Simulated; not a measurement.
# Single-point calculation, with input and output: Ni2O

Ni2O (6 atoms in the cell), computed with DFT, PBE, plane waves, PAW, Ueff = 6 eV on Ni d.

The structure was built on a prototype by a generator; it need not be a known phase. The run did not end well. Figures and captions count atoms from 1; the log counts them from 0 in places.

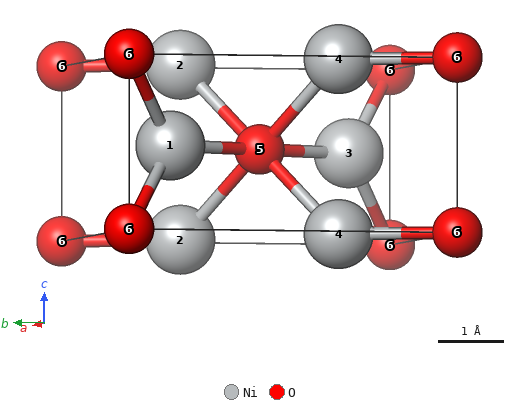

Figure 1. The input geometry (ball-and-stick view of the cell of the calculation, seen at an oblique angle; atoms are numbered from 1 in the order of the input).

Input file
```yaml
crystal:
  lattice:
    - [4.3823466789, 0.0, 0.0]
    - [0.0, 5.2310519741, 0.0]
    - [0.0, 0.0, 2.7109568978]
  atoms:
    - { symbol: Ni, position: [0.280541667, 0.8167481456, 0.5], spin: 0.96 }
    - { symbol: Ni, position: [0.780541667, 0.6832518544, 0.0], spin: 0.96 }
    - { symbol: Ni, position: [0.719458333, 0.1832518544, 0.5], spin: 0.96 }
    - { symbol: Ni, position: [0.219458333, 0.3167481456, 0.0], spin: 0.96 }
    - { symbol: O, position: [0.5, 0.5, 0.5], spin: 0.25 }
    - { symbol: O, position: [0.0, 0.0, 0.0], spin: 0.25 }
basis:
  ecutwfc: 420
kpoints:
  mp_grid: { grid: [8, 8, 14] }
hamiltonian:
  xc: pbe
  hubbard: { sites: [{ species: Ni, l: d, u_eff: 6.0 }], double_counting: amf }
scf:
  occupations: { method: gaussian, width: 0.1 }
  mixing: { preconditioner: ldos }
output:
  forces: true
  eigenvalues: true
  stress: true
magnetization:
  spin_polarized: true
```

Run on 1 thread of Arm Neoverse V2, 128 GiB of memory available, shared host.

Launch command:
```bash
dft run input.yaml --threads 1 --pin off --max-ram 2560MiB --backend cpu --events-out ev --progress --plain --runs-dir out
```

Log
```
Ni: projections on atomic orbitals take those of the free atom [Ne] 3s2 3p6 3d8 4s2, of charge +0.00 (hamiltonian.pseudopotentials.projection_atoms); the dataset's partial waves leave at most 1.6e-6 of an orbital's norm unspanned inside its sphere
O: projections on atomic orbitals take those of the free atom [He] 2s2 2p4, of charge +0.00 (hamiltonian.pseudopotentials.projection_atoms); the dataset's partial waves leave at most 1.9e-8 of an orbital's norm unspanned inside its sphere
Engine: dft, aarch64-unknown-linux-gnu
Pseudopotentials: kind: paw
Pseudopotential: Ni, paw, valence charge 18, recommended cutoff 420 eV (normal), Ni.paw
Pseudopotential: O, paw, valence charge 6, recommended cutoff 420 eV (normal), O.paw
Functional definition: PBE
  parameter kappa = 0.804
  parameter beta = 0.06672455060314922
  exchange = pbe_x(kappa = kappa, mu = beta*pi^2/3)
  correlation = pbe_c(beta = beta)
Crystal: 6 atoms, lattice volume = 62.147 Å³
Basis set: ecut = 420 eV, 1243 PW (Γ), exchange–correlation on 60×72×40 points (8 copies of the dense FFT grid, shifted against one another)
Bands: 54, of which v1, the nominal top of the filled ones, is band 42 counted from 1 (41 counted from 0)
Symmetry: 8 space group operations
Space group: Pnnm (ITA 58), of the structure as read, at distance tolerance 4.0e-5 Å
Magnetic group: BNS 58.393 (UNI 491), of the structure as read, at distance tolerance 4.0e-5 Å
k-points: 200 of 896
Non-local potential: Ni, projectors of the file, l = 0: 3, l = 1: 2, l = 2: 3, l = 3: 1
Non-local potential: O, projectors of the file, l = 0: 2, l = 1: 2, l = 2: 1
PAW form: soft (Blöchl's): semilocal exchange-correlation on the pseudo side does not see the compensation charge
PAW one-centre angular grid: Ni, 590 points (default); XC on 64 Gauss nodes
PAW one-centre angular grid: O, 110 points (default); XC on 64 Gauss nodes
Initial density: superposition of atomic densities (chi_scale 0.1, normalization cell, long waves kept (reshape's long-wave potential 0.02 eV rms))
Starting moments: Σ|m| = 4.34 μB on 6 of 6 sites
Initial wavefunctions: pseudopotential atomic-orbital guess
Functional: x = pbe(κ = 0.804, μ = 0.2195149727645171), c = pbe(β = 0.06672455060314922)
spin=Collinear: LDOS preconditioning applied to the charge; magnetization (m = ρ↑ − ρ↓) channel mixes plain (no charge-response kernel on spin).
SCF iter   1: F=—  HF=-24500.476999 eV  |F-HF|=—  |Δ(HF+E_count)|=         —  Δρ=2.70e-1 (↑1.43e-1 ↓2.70e-1)  dr2=8.35e1  dr2_m=3.65e0  M=1.326 μB ∫|m|=1.413 μB  β_m=0.30  ethr=3.10e-3  ⟨swp⟩=5.3  Hψ=69168  notcnv=0  defer=359
SCF iter   2: F=—  HF=-24492.539013 eV  |F-HF|=—  |Δ(HF+E_count)|=    7.94e0  Δρ=8.19e-2 (↑7.86e-2 ↓8.19e-2)  dr2=1.32e1  dr2_m=7.10e-1  M=1.908 μB ∫|m|=2.002 μB  β_m=0.30  ethr=3.10e-3  ⟨swp⟩=3.9  Hψ=48732  notcnv=0  defer=1883
SCF iter   3: F=—  HF=-24491.605562 eV  |F-HF|=—  |Δ(HF+E_count)|=   9.33e-1  Δρ=7.00e-2 (↑6.25e-2 ↓7.00e-2)  dr2=1.02e1  dr2_m=3.57e-1  M=1.890 μB ∫|m|=1.999 μB  β_m=0.30  ethr=3.10e-3  ⟨swp⟩=2.6  Hψ=31370  notcnv=0  defer=1820
SCF iter   4: F=—  HF=-24490.037194 eV  |F-HF|=—  |Δ(HF+E_count)|=    1.57e0  Δρ=4.84e-2 (↑3.66e-2 ↓4.84e-2)  dr2=1.19e0  dr2_m=3.37e-1  M=2.934 μB ∫|m|=3.046 μB  β_m=0.30  ethr=3.10e-3  ⟨swp⟩=3.2  Hψ=36812  notcnv=0  defer=1818
SCF iter   5: F=—  HF=-24490.611845 eV  |F-HF|=—  |Δ(HF+E_count)|=   5.75e-1  Δρ=6.34e-2 (↑3.31e-2 ↓6.34e-2)  dr2=1.50e0  dr2_m=7.52e-1  M=3.475 μB ∫|m|=3.609 μB  β_m=0.30  ethr=1.42e-3  ⟨swp⟩=2.1  Hψ=27982  notcnv=0  defer=1789
SCF iter   6: F=—  HF=-24490.869196 eV  |F-HF|=—  |Δ(HF+E_count)|=   2.57e-1  Δρ=4.28e-2 (↑4.10e-2 ↓4.28e-2)  dr2=8.76e-2  dr2_m=9.05e-1  M=3.841 μB ∫|m|=4.003 μB  β_m=1.00  ethr=1.42e-3  ⟨swp⟩=2.2  Hψ=30593  notcnv=0  defer=1789
SCF iter   7: F=—  HF=-24491.257491 eV  |F-HF|=—  |Δ(HF+E_count)|=   3.88e-1  Δρ=2.41e-2 (↑1.35e-2 ↓2.41e-2)  dr2=1.08e-1  dr2_m=1.10e-1  M=4.103 μB ∫|m|=4.349 μB  β_m=0.30  ethr=1.04e-4  ⟨swp⟩=2.0  Hψ=44842  notcnv=0  defer=1966
SCF iter   8: F=—  HF=-24491.886888 eV  |F-HF|=—  |Δ(HF+E_count)|=   6.29e-1  Δρ=3.17e-2 (↑8.96e-3 ↓3.17e-2)  dr2=1.68e-1  dr2_m=1.89e-1  M=4.206 μB ∫|m|=4.493 μB  β_m=0.30  ethr=1.04e-4  ⟨swp⟩=2.0  Hψ=39268  notcnv=0  defer=1966
SCF iter   9: F=—  HF=-24492.515736 eV  |F-HF|=—  |Δ(HF+E_count)|=   6.29e-1  Δρ=3.18e-2 (↑1.14e-2 ↓3.18e-2)  dr2=1.25e-1  dr2_m=2.42e-1  M=4.308 μB ∫|m|=4.609 μB  β_m=0.30  ethr=1.04e-4  ⟨swp⟩=2.3  Hψ=36740  notcnv=0  defer=1920
SCF iter  10: F=—  HF=-24493.102473 eV  |F-HF|=—  |Δ(HF+E_count)|=   5.87e-1  Δρ=2.28e-2 (↑1.50e-2 ↓2.28e-2)  dr2=4.75e-2  dr2_m=1.93e-1  M=4.298 μB ∫|m|=4.599 μB  β_m=0.30  ethr=1.04e-4  ⟨swp⟩=2.3  Hψ=34302  notcnv=0  defer=1912
SCF iter  11: F=—  HF=-24493.606764 eV  |F-HF|=—  |Δ(HF+E_count)|=   5.04e-1  Δρ=2.31e-2 (↑8.55e-3 ↓2.31e-2)  dr2=5.35e-2  dr2_m=1.38e-1  M=4.255 μB ∫|m|=4.537 μB  β_m=0.30  ethr=5.66e-5  ⟨swp⟩=2.1  Hψ=31469  notcnv=0  defer=1909
Mixer restart at iter 11: flushing history
spin-set hold released at iteration 11 (site moments contracting): the magnetisation degrees of freedom join the quasi-Newton model from the next iteration; the mixer history was flushed
SCF iter  12: F=—  HF=-24493.972544 eV  |F-HF|=—  |Δ(HF+E_count)|=   3.66e-1  Δρ=1.99e-2 (↑6.69e-3 ↓1.99e-2)  dr2=3.12e-2  dr2_m=9.64e-2  M=4.203 μB ∫|m|=4.459 μB  β_m=0.57  ethr=5.66e-5  ⟨swp⟩=1.4  Hψ=23214  notcnv=0  defer=1898
SCF iter  13: F=—  HF=-24494.708105 eV  |F-HF|=—  |Δ(HF+E_count)|=   7.36e-1  Δρ=1.87e-2 (↑1.87e-2 ↓8.68e-3)  dr2=1.78e-1  dr2_m=3.90e-2  M=4.037 μB ∫|m|=4.183 μB  β_m=0.60  ethr=3.72e-5  ⟨swp⟩=2.8  Hψ=42047  notcnv=0  defer=1890
SCF iter  14: F=—  HF=-24494.730571 eV  |F-HF|=—  |Δ(HF+E_count)|=   2.25e-2  Δρ=1.50e-2 (↑3.66e-3 ↓1.50e-2)  dr2=1.04e-1  dr2_m=2.62e-2  M=3.991 μB ∫|m|=4.112 μB  β_m=0.65  ethr=3.72e-5  ⟨swp⟩=2.3  Hψ=44426  notcnv=0  defer=1897
SCF iter  15: F=—  HF=-24494.724403 eV  |F-HF|=—  |Δ(HF+E_count)|=   6.17e-3  Δρ=7.24e-3 (↑2.41e-3 ↓7.24e-3)  dr2=6.55e-3  dr2_m=1.26e-2  M=3.974 μB ∫|m|=4.082 μB  β_m=0.83  ethr=3.72e-5  ⟨swp⟩=2.4  Hψ=35021  notcnv=0  defer=1883
SCF iter  16: F=—  HF=-24494.765555 eV  |F-HF|=—  |Δ(HF+E_count)|=   4.12e-2  Δρ=2.28e-3 (↑5.02e-4 ↓2.28e-3)  dr2=7.14e-4  dr2_m=8.12e-4  M=3.903 μB ∫|m|=4.029 μB  β_m=0.91  ethr=7.79e-6  ⟨swp⟩=2.1  Hψ=34499  notcnv=0  defer=1883
SCF iter  17: F=—  HF=-24494.772415 eV  |F-HF|=—  |Δ(HF+E_count)|=   6.86e-3  Δρ=2.02e-3 (↑6.41e-4 ↓2.02e-3)  dr2=6.93e-4  dr2_m=6.70e-4  M=3.893 μB ∫|m|=4.027 μB  β_m=0.96  ethr=8.50e-7  ⟨swp⟩=2.0  Hψ=40847  notcnv=0  defer=1866
SCF iter  18: F=—  HF=-24494.784496 eV  |F-HF|=—  |Δ(HF+E_count)|=   1.21e-2  Δρ=1.27e-3 (↑8.98e-4 ↓1.27e-3)  dr2=1.05e-3  dr2_m=2.38e-4  M=3.894 μB ∫|m|=4.030 μB  β_m=0.98  ethr=8.25e-7  ⟨swp⟩=2.2  Hψ=37601  notcnv=0  defer=1866
SCF iter  19: F=—  HF=-24494.790154 eV  |F-HF|=—  |Δ(HF+E_count)|=   5.66e-3  Δρ=7.47e-4 (↑2.84e-4 ↓7.47e-4)  dr2=1.94e-4  dr2_m=6.67e-5  M=3.899 μB ∫|m|=4.033 μB  β_m=0.99  ethr=8.25e-7  ⟨swp⟩=2.3  Hψ=37768  notcnv=0  defer=1866
SCF iter  20: F=—  HF=-24494.791105 eV  |F-HF|=—  |Δ(HF+E_count)|=   9.51e-4  Δρ=3.71e-4 (↑1.23e-4 ↓3.71e-4)  dr2=2.69e-5  dr2_m=2.30e-5  M=3.895 μB ∫|m|=4.031 μB  β_m=0.99  ethr=2.30e-7  ⟨swp⟩=2.2  Hψ=37451  notcnv=0  defer=1866
SCF iter  21: F=—  HF=-24494.791135 eV  |F-HF|=—  |Δ(HF+E_count)|=   2.99e-5  Δρ=1.42e-4 (↑5.11e-5 ↓1.42e-4)  dr2=2.96e-6  dr2_m=2.01e-6  M=3.896 μB ∫|m|=4.031 μB  β_m=0.89  ethr=3.20e-8  ⟨swp⟩=2.0  Hψ=36890  notcnv=0  defer=1866
SCF iter  22: F=—  HF=-24494.791174 eV  |F-HF|=—  |Δ(HF+E_count)|=   3.96e-5  Δρ=4.52e-5 (↑4.00e-5 ↓4.52e-5)  dr2=1.11e-6  dr2_m=3.93e-7  M=3.896 μB ∫|m|=4.031 μB  β_m=0.91  ethr=3.52e-9  ⟨swp⟩=2.9  Hψ=44187  notcnv=0  defer=1866
SCF iter  23: F=—  HF=-24494.791178 eV  |F-HF|=—  |Δ(HF+E_count)|=   3.66e-6  Δρ=2.24e-5 (↑2.24e-5 ↓1.82e-5)  dr2=4.52e-7  dr2_m=3.64e-8  M=3.896 μB ∫|m|=4.031 μB  β_m=0.79  ethr=1.32e-9  ⟨swp⟩=2.2  Hψ=36951  notcnv=0  defer=1866
SCF iter  24: F=-24494.791178 eV  HF=-24494.791178 eV  |F-HF|=4.22e-9  |Δ(HF+E_count)|=   3.26e-8  Δρ=7.74e-6 (↑5.61e-6 ↓7.74e-6)  dr2=2.49e-8  dr2_m=1.12e-8  M=3.896 μB ∫|m|=4.031 μB  ethr=1.19e-10  ⟨swp⟩=9.4  Hψ=105667  notcnv=0
SCF 1 converged in 24 iterations: F = -24494.791178 eV  dr2 = 2.49e-8
  greatest PAW one-centre occupation: 1.002 electrons in one spin orbital (limit 2), on the Ni atom at site 3 (counted from 0), in its partial waves of l = 1
Symmetry: 4 space group operations
k-points: 200 of 896 (time reversal used)
Initial density: read from a saved state, or passed on in memory by an earlier SCF of this step, an earlier step, the calling program or the single point that the run made first
Starting moments: Σ|m| = 4.34 μB on 6 of 6 sites; this step starts from the density that it was given
Initial wavefunctions: those read from a saved state, or passed on in memory by an earlier step or the calling program
spin=Collinear: LDOS preconditioning applied to the charge; magnetization (m = ρ↑ − ρ↓) channel mixes plain (no charge-response kernel on spin).
iter 1 solved again at ethr=2.96e-11 eV; its pass at ethr=1.19e-6 eV (dr2=2.49e-8 eV) is discarded
SCF iter   1: F=—  HF=-24494.791178 eV  |F-HF|=—  |Δ(HF+E_count)|=         —  Δρ=7.73e-6 (↑5.61e-6 ↓7.73e-6)  dr2=2.49e-8  dr2_m=1.12e-8  M=3.896 μB ∫|m|=4.031 μB  ethr=2.96e-11  ⟨swp⟩=1.0  Hψ=88892  notcnv=0
SCF iter   2: F=—  HF=-24494.791178 eV  |F-HF|=—  |Δ(HF+E_count)|=   9.69e-8  Δρ=1.57e-5 (↑1.57e-5 ↓1.42e-5)  dr2=3.39e-7  dr2_m=8.42e-10  M=3.896 μB ∫|m|=4.031 μB  β_m=0.30  ethr=2.96e-11  ⟨swp⟩=4.0  Hψ=52940  notcnv=0
SCF iter   3: F=-24494.791178 eV  HF=-24494.791178 eV  |F-HF|=1.09e-8  |Δ(HF+E_count)|=   6.76e-8  Δρ=3.43e-6 (↑3.43e-6 ↓2.70e-6)  dr2=1.07e-8  dr2_m=4.76e-10  M=3.896 μB ∫|m|=4.031 μB  ethr=2.96e-11  ⟨swp⟩=1.3  Hψ=66168  notcnv=0
SCF 2 converged in 3 iterations: F = -24494.791178 eV  dr2 = 1.07e-8
WARN: the run takes no state from an SCF along what the orbitals of the run's state read of its open shells (or to have them read: on a GPU, or by another smearing), with 4 of the crystal's symmetry operations given up: the memory left no room for the minimisation of its SCF, so that no field was tried
spin=Collinear: LDOS preconditioning applied to the charge; magnetization (m = ρ↑ − ρ↓) channel mixes plain (no charge-response kernel on spin).
iter 1 solved again at ethr=2.96e-11 eV; its pass at ethr=1.19e-6 eV (dr2=2.49e-8 eV) is discarded
SCF iter   1: F=—  HF=-24494.791178 eV  |F-HF|=—  |Δ(HF+E_count)|=         —  Δρ=7.73e-6 (↑5.61e-6 ↓7.73e-6)  dr2=2.49e-8  dr2_m=1.12e-8  M=3.896 μB ∫|m|=4.031 μB  ethr=2.96e-11  ⟨swp⟩=1.0  Hψ=88892  notcnv=0
```

Outcome

| quantity | value |
| --- | --- |
| outcome | stopped at the time limit |
| space group (tolerance 0.01 Å) | Pnnm (58) |
| wall time | 6.8 min |
| peak memory | 1.8 GiB |

What went wrong

Settings chosen away from the usual ones: hamiltonian.hubbard set to {"sites": [{"species": "Ni", "l": "d", "u_eff": 6.0}], "double_counting": "amf"}; scf.mixing.preconditioner set to ldos. The run was cut off by its time limit, so the output is incomplete. Notes on the run: the search outside the symmetry group is no proof of a minimum.
